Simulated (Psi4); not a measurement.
**CH₂ClNP₂: interaction calculation (part 1 of 2)**

The run: interaction calculation of CH₂ClNP₂. Method and program: SAPT2/jun-cc-pVDZ, RHF (Psi4 1.11).

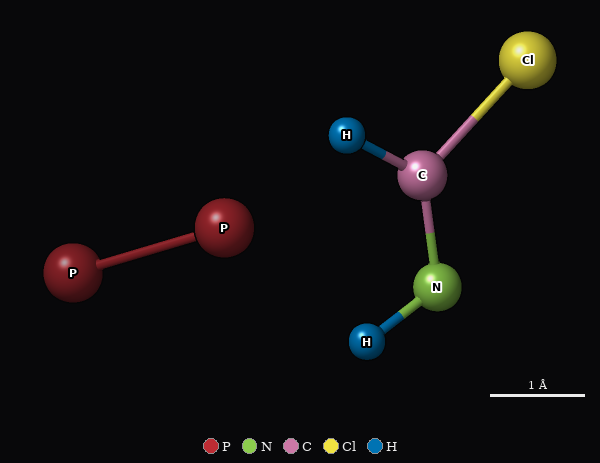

The input geometry (ball-and-stick view, seen at a tilt). Bond lengths as drawn: C–Cl 1.73 Å, C–H 1.09 Å, C–N 1.25 Å, H–N 1.02 Å and P–P 1.89 Å.

The input (job.py):
```python
import psi4

psi4.set_memory('1600 MB')
psi4.set_num_threads(1)
psi4.set_output_file('psi4.out', False)

m = psi4.geometry("""
0 1
P      0.000000     0.000000    -0.946700
P      0.000000     0.000000     0.946700
--
0 1
N     -1.051600    -1.209340    -3.713240
C      0.153900    -1.207740    -4.033710
Cl     0.798120     0.016920    -5.070660
H     -1.256430    -1.997730    -3.101170
H      0.928340    -1.916530    -3.737440
units angstrom
symmetry c1
no_reorient
no_com
""")

options = {'basis': 'jun-cc-pVDZ', 'scf_type': 'df', 'freeze_core': 'true'}
psi4.set_options(options)

E, wfn = psi4.energy('sapt2', return_wfn=True)
print(f'total energy {E:.8f} hartree = {E * 27.211386:.5f} eV')
for k, v in sorted(psi4.core.scalar_variables().items()):
    print(f'{k:45s} {v:18.10f}')
```

Machine: 1 thread of Intel Xeon @ 2.50GHz (Skylake/Cascade Lake), 32 GiB of memory available, shared host.

Command:
```bash
python job.py
```

What the program printed:
```
Psi4 1.11 release

   => Loading Basis Set <=

    Name: JUN-CC-PVDZ
    Role: ORBITAL
    Keyword: BASIS

   => Loading Basis Set <=

    Name: JUN-CC-PVDZ
    Role: ORBITAL
    Keyword: BASIS

  //>>>>>>>>>>>>>>>>>>>>>>>>>>>>>>>>>>>//
  //              Dimer HF             //
  //<<<<<<<<<<<<<<<<<<<<<<<<<<<<<<<<<<<//

   => Loading Basis Set <=

    Name: JUN-CC-PVDZ
    Role: ORBITAL
    Keyword: BASIS

         ---------------------------------------------------------
                                   SCF
                              RHF Reference
                        1 Threads,   1525 MiB Core
         ---------------------------------------------------------

  ==> Geometry <==

    Molecular point group: c1
    Full point group: C1

    Geometry (in Angstrom), charge = 0, multiplicity = 1:

       Center              X                  Y                   Z               Mass
    ------------   -----------------  -----------------  -----------------  -----------------
         P            0.000000000000     0.000000000000    -0.946700000000    30.973761998420
         P            0.000000000000     0.000000000000     0.946700000000    30.973761998420
         N           -1.051600000000    -1.209340000000    -3.713240000000    14.003074004430
         C            0.153900000000    -1.207740000000    -4.033710000000    12.000000000000
         CL           0.798120000000     0.016920000000    -5.070660000000    34.968852682000
         H           -1.256430000000    -1.997730000000    -3.101170000000     1.007825032230
         H            0.928340000000    -1.916530000000    -3.737440000000     1.007825032230

  Running in c1 symmetry.

  Rotational constants: A =      0.25183  B =      0.01210  C =      0.01166 [cm^-1]
  Rotational constants: A =   7549.76733  B =    362.64602  C =    349.65658 [MHz]
  Nuclear repulsion =  267.401417188933976

  Charge       = 0
  Multiplicity = 1
  Electrons    = 62
  Nalpha       = 31
  Nbeta        = 31

  ==> Algorithm <==

  SCF Algorithm Type is DF.
  DIIS enabled.
  MOM disabled.
  Fractional occupation disabled.
  Guess Type is SAD.
  Energy threshold   = 1.00e-08
  Density threshold  = 1.00e-08
  Integral threshold = 1.00e-12

  ==> Primary Basis <==

  Basis Set: JUN-CC-PVDZ
    Blend: JUN-CC-PVDZ
    Number of shells: 52
    Number of basis functions: 112
    Number of Cartesian functions: 117
    Spherical Harmonics?: true
    Max angular momentum: 2

   => Loading Basis Set <=

    Name: (JUN-CC-PVDZ AUX)
    Role: JKFIT
    Keyword: DF_BASIS_SCF

  ==> Integral Setup <==

  DFHelper Memory: AOs need 0.056 GiB; user supplied 1.118 GiB.
  SCF_SUBTYPE=INCORE selected. In-core MEM_DF algorithm will be used.
  Using in-core AOs.

  ==> MemDFJK: Density-Fitted J/K Matrices <==

    J tasked:                   Yes
    K tasked:                   Yes
    wK tasked:                   No
    Memory [MiB]:              1144
    Algorithm:                 Core
    Schwarz Cutoff:           1E-12
    Mask sparsity (%):       2.4872
    Fitting Condition:        1E-10

   => Auxiliary Basis Set <=

  Basis Set: (JUN-CC-PVDZ AUX)
    Blend: JUN-CC-PVDZ-JKFIT
    Number of shells: 189
    Number of basis functions: 567
    Number of Cartesian functions: 652
    Spherical Harmonics?: true
    Max angular momentum: 3

  Minimum eigenvalue in the overlap matrix is 5.3445712030E-04.
  Reciprocal condition number of the overlap matrix is 7.4859409528E-05.
    Using symmetric orthogonalization.

  ==> Pre-Iterations <==

  SCF Guess: Superposition of Atomic Densities via on-the-fly atomic UHF (no occupation information).

   -------------------------
    Irrep   Nso     Nmo
   -------------------------
     A        112     112
   -------------------------
    Total     112     112
   -------------------------

  ==> Iterations <==

                           Total Energy        Delta E     RMS |[F,P]|

   @DF-RHF iter SAD: -1233.40156371351145   -1.23340e+03   0.00000e+00
   @DF-RHF iter   1: -1234.33069944298586   -9.29136e-01   3.89555e-03 DIIS/ADIIS
   @DF-RHF iter   2: -1234.39171190318962   -6.10125e-02   2.73612e-03 DIIS/ADIIS
   @DF-RHF iter   3: -1234.43210536000743   -4.03935e-02   3.43559e-04 DIIS/ADIIS
   @DF-RHF iter   4: -1234.43390586658325   -1.80051e-03   1.35455e-04 DIIS/ADIIS
   @DF-RHF iter   5: -1234.43415386566699   -2.47999e-04   5.28745e-05 DIIS
   @DF-RHF iter   6: -1234.43420627433761   -5.24087e-05   2.51660e-05 DIIS
   @DF-RHF iter   7: -1234.43421570425971   -9.42992e-06   1.09217e-05 DIIS
   @DF-RHF iter   8: -1234.43421718906211   -1.48480e-06   3.33748e-06 DIIS
   @DF-RHF iter   9: -1234.43421738079905   -1.91737e-07   9.50114e-07 DIIS
   @DF-RHF iter  10: -1234.43421740294662   -2.21476e-08   3.21753e-07 DIIS
   @DF-RHF iter  11: -1234.43421740751728   -4.57067e-09   1.47135e-07 DIIS
   @DF-RHF iter  12: -1234.43421740899112   -1.47384e-09   8.37983e-08 DIIS
   @DF-RHF iter  13: -1234.43421740966141   -6.70298e-10   3.64522e-08 DIIS
   @DF-RHF iter  14: -1234.43421740978579   -1.24373e-10   1.24816e-08 DIIS
   @DF-RHF iter  15: -1234.43421740979579   -1.00044e-11   6.77096e-09 DIIS
  Energy and wave function converged.

  ==> Post-Iterations <==

    Orbital Energies [Eh]
    ---------------------

    Doubly Occupied:

       1A   -104.850457     2A    -79.983695     3A    -79.981683
       4A    -15.595803     5A    -11.367374     6A    -10.578460
       7A     -8.046053     8A     -8.042632     9A     -8.042459
      10A     -7.525316    11A     -7.523518    12A     -5.417540
      13A     -5.416427    14A     -5.416390    15A     -5.414732
      16A     -5.414502    17A     -5.414479    18A     -1.273651
      19A     -1.128868    20A     -0.910256    21A     -0.830111
      22A     -0.738440    23A     -0.615446    24A     -0.610981
      25A     -0.547782    26A     -0.473684    27A     -0.461062
      28A     -0.441526    29A     -0.401099    30A     -0.374409
      31A     -0.373649

    Virtual:

      32A      0.011349    33A      0.013618    34A      0.061668
      35A      0.067092    36A      0.082193    37A      0.085988
      38A      0.093950    39A      0.103332    40A      0.109818
      41A      0.123031    42A      0.140381    43A      0.145065
      44A      0.150583    45A      0.157357    46A      0.169196
      47A      0.196613    48A      0.202000    49A      0.205874
      50A      0.215200    51A      0.239933    52A      0.263247
      53A      0.273524    54A      0.297680    55A      0.320615
      56A      0.329540    57A      0.360638    58A      0.415122
      59A      0.496234    60A      0.526403    61A      0.556144
      62A      0.560520    63A      0.597714    64A      0.605299
      65A      0.714480    66A      0.717423    67A      0.722964
      68A      0.730429    69A      0.755265    70A      0.758938
      71A      0.761877    72A      0.765250    73A      0.786337
      74A      0.807479    75A      0.852534    76A      0.873782
      77A      0.892499    78A      0.917121    79A      0.925432
      80A      0.934584    81A      0.957075    82A      0.971717
      83A      0.982880    84A      1.019282    85A      1.022326
      86A      1.034364    87A      1.041923    88A      1.121177
      89A      1.185658    90A      1.231637    91A      1.259875
      92A      1.283649    93A      1.296624    94A      1.336465
      95A      1.449884    96A      1.467908    97A      1.509950
      98A      1.597219    99A      1.609897   100A      1.780962
     101A      1.858124   102A      1.905117   103A      2.002511
     104A      2.103986   105A      2.327183   106A      2.513162
     107A      2.517703   108A      2.663611   109A      2.728154
     110A      2.954390   111A      3.116672   112A      3.420117

    Final Occupation by Irrep:
              A
    DOCC [    31 ]
    NA   [    31 ]
    NB   [    31 ]

  @DF-RHF Final Energy: -1234.43421740979579

   => Energetics <=

    Nuclear Repulsion Energy =            267.4014171889339764
    One-Electron Energy =               -2237.2463039021067743
    Two-Electron Energy =                 735.4106693033771762
    Total Energy =                      -1234.4342174097955649

Computation Completed

Properties will be evaluated at   0.000000,   0.000000,   0.000000 [a0]

Properties computed using the SCF density matrix

 Multipole Moments:

 ------------------------------------------------------------------------------------
     Multipole            Electronic (a.u.)      Nuclear  (a.u.)        Total (a.u.)
 ------------------------------------------------------------------------------------

 L = 1.  Multiply by 2.5417464519 to convert [e a0] to [Debye]
 Dipole X            :        -12.4346010           12.8542006            0.4195995
 Dipole Y            :         35.6560743          -36.5443553           -0.8882810
 Dipole Z            :        271.1185001         -270.6744869            0.4440132
 Magnitude           :                                                    1.0780791

 ------------------------------------------------------------------------------------

	total time  =          4 seconds =       0.07 minutes

  //>>>>>>>>>>>>>>>>>>>>>>>>>>>>>>>>>>>//
  //            Monomer A HF           //
  //<<<<<<<<<<<<<<<<<<<<<<<<<<<<<<<<<<<//

  ==> Geometry <==

    Molecular point group: c1
    Full point group: C1

    Geometry (in Angstrom), charge = 0, multiplicity = 1:

       Center              X                  Y                   Z               Mass
    ------------   -----------------  -----------------  -----------------  -----------------
         P            0.000000000000     0.000000000000    -0.946700000000    30.973761998420
         P            0.000000000000     0.000000000000     0.946700000000    30.973761998420
      Gh(N)          -1.051600000000    -1.209340000000    -3.713240000000    14.003074004430
      Gh(C)           0.153900000000    -1.207740000000    -4.033710000000    12.000000000000
      Gh(CL)          0.798120000000     0.016920000000    -5.070660000000    34.968852682000
      Gh(H)          -1.256430000000    -1.997730000000    -3.101170000000     1.007825032230
      Gh(H)           0.928340000000    -1.916530000000    -3.737440000000     1.007825032230

  Running in c1 symmetry.

  Rotational constants: A =      0.25183  B =      0.01210  C =      0.01166 [cm^-1]
  Rotational constants: A =   7549.76733  B =    362.64602  C =    349.65658 [MHz]
  Nuclear repulsion =   62.884162036944126

  Charge       = 0
  Multiplicity = 1
  Electrons    = 30
  Nalpha       = 15
  Nbeta        = 15

  ==> Iterations <==

                           Total Energy        Delta E     RMS |[F,P]|

   @DF-RHF iter SAD:  -680.86832492619055   -6.80868e+02   0.00000e+00
   @DF-RHF iter   1:  -681.46286438470906   -5.94539e-01   7.36996e-04 DIIS/ADIIS
   @DF-RHF iter   2:  -681.46809826751394   -5.23388e-03   1.61459e-04 DIIS/ADIIS
   @DF-RHF iter   3:  -681.46843820449396   -3.39937e-04   4.82204e-05 DIIS
   @DF-RHF iter   4:  -681.46847365143560   -3.54469e-05   7.19704e-06 DIIS
   @DF-RHF iter   5:  -681.46847447213770   -8.20702e-07   1.29836e-06 DIIS
   @DF-RHF iter   6:  -681.46847451232338   -4.01857e-08   2.58993e-07 DIIS
   @DF-RHF iter   7:  -681.46847451335702   -1.03364e-09   1.65695e-07 DIIS
   @DF-RHF iter   8:  -681.46847451368194   -3.24917e-10   3.22753e-08 DIIS
   @DF-RHF iter   9:  -681.46847451370900   -2.70575e-11   8.86178e-09 DIIS
  Energy and wave function converged.

  ==> Post-Iterations <==

    Final Occupation by Irrep:
              A
    DOCC [    15 ]
    NA   [    15 ]
    NB   [    15 ]

  @DF-RHF Final Energy:  -681.46847451370900

   => Energetics <=

    Nuclear Repulsion Energy =             62.8841620369441259
    One-Electron Energy =               -1068.3150909240330293
    Two-Electron Energy =                 323.9624543733798987
    Total Energy =                       -681.4684745137089976

Computation Completed

Properties will be evaluated at   0.000000,   0.000000,   0.000000 [a0]

Properties computed using the SCF density matrix

 Multipole Moments:

 ------------------------------------------------------------------------------------
     Multipole            Electronic (a.u.)      Nuclear  (a.u.)        Total (a.u.)
 ------------------------------------------------------------------------------------

 L = 1.  Multiply by 2.5417464519 to convert [e a0] to [Debye]
 Dipole X            :         -0.0041048            0.0000000           -0.0041048
 Dipole Y            :         -0.0126865            0.0000000           -0.0126865
 Dipole Z            :         -0.0055726            0.0000000           -0.0055726
 Magnitude           :                                                    0.0144516

 ------------------------------------------------------------------------------------

	total time  =          3 seconds =       0.05 minutes

  //>>>>>>>>>>>>>>>>>>>>>>>>>>>>>>>>>>>//
  //            Monomer B HF           //
  //<<<<<<<<<<<<<<<<<<<<<<<<<<<<<<<<<<<//

  ==> Geometry <==

    Molecular point group: c1
    Full point group: C1

    Geometry (in Angstrom), charge = 0, multiplicity = 1:
```

Timing: the Psi4 run behind this (7 atoms in its input) took 17 s on one thread of Intel Xeon Platinum 8259CL (Skylake/Cascade Lake). The machine was shared, so the time is rough.
